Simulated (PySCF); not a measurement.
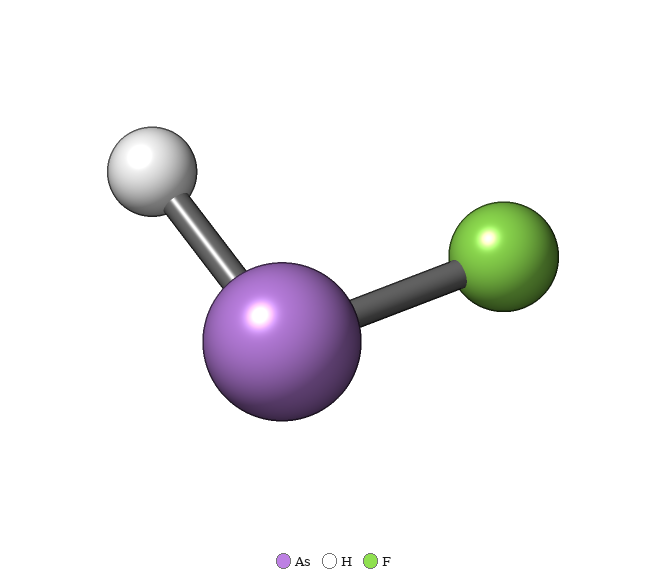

Rendered structure (ball-and-stick style).

Charge 0, doublet. The geometry was computed by an optimisation with PBE0/def2-TZVP.

Description:

The molecule is AsFH. This geometry has Cs symmetry. It is an open-shell species. Coordination: 1 As bent.

The parts below concern this one geometry. Atoms keep their numbers from picture to picture.

Electronic properties

Properties computed with UKS-based PBE0, As def2-TZVP, H def2-TZVP, F def2-TZVP; non-relativistic; density fitting (PySCF 2.14.0).

Computed properties:

- dipole moment: 1.79 D
- HOMO energy (Kohn–Sham orbital): −6.74 eV
- ⟨S²⟩ of the determinant: 0.755
- mean static polarisability: 27.3 bohr³
- ideal-gas entropy at 298 K (rigid rotor, harmonic): 257.7 J/(mol K)
- harmonic zero-point energy: 21.9 kJ/mol

Bond orders

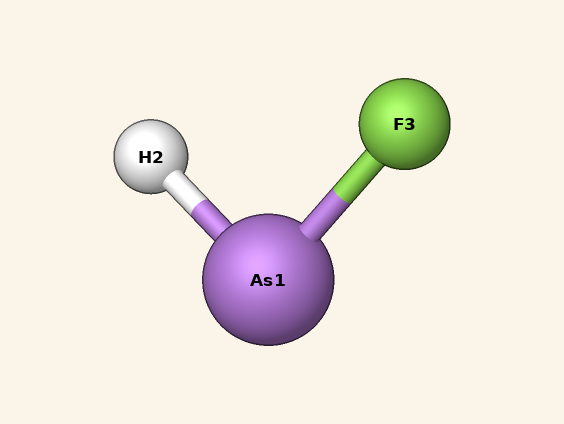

Every bond is drawn as one stick. Level of theory: PBE0/def2-TZVP (PySCF 2.14.0).

List the Mayer bond orders of As1–H2, As1–F3.

```tsv
bond	Mayer order	length (Å)
As1–H2	0.96	1.536
As1–F3	0.93	1.747
```

Spin distribution

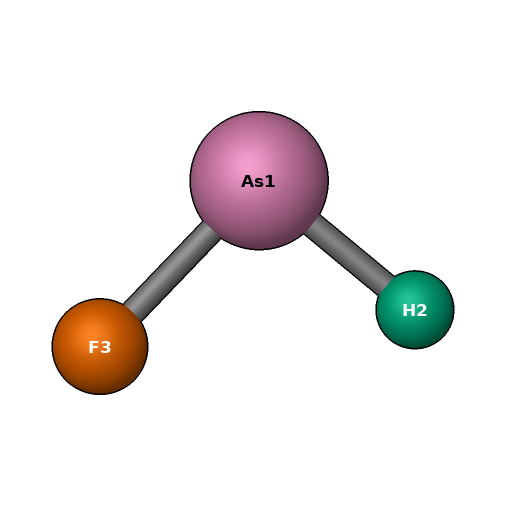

The questions are on Mulliken spin populations. Method: UKS-based PBE0, As def2-TZVP, H def2-TZVP, F def2-TZVP; non-relativistic; density fitting (PySCF 2.14.0).

List the Mulliken spin populations.

```tsv
atom	value (e)
As1	1.00
H2	−0.04
F3	0.04
```

Mulliken values depend strongly on the basis set.

The PySCF run behind this (3 atoms in its input) needed 37 s on 2 threads of Arm Neoverse V2. The host was shared, so the time is rough.
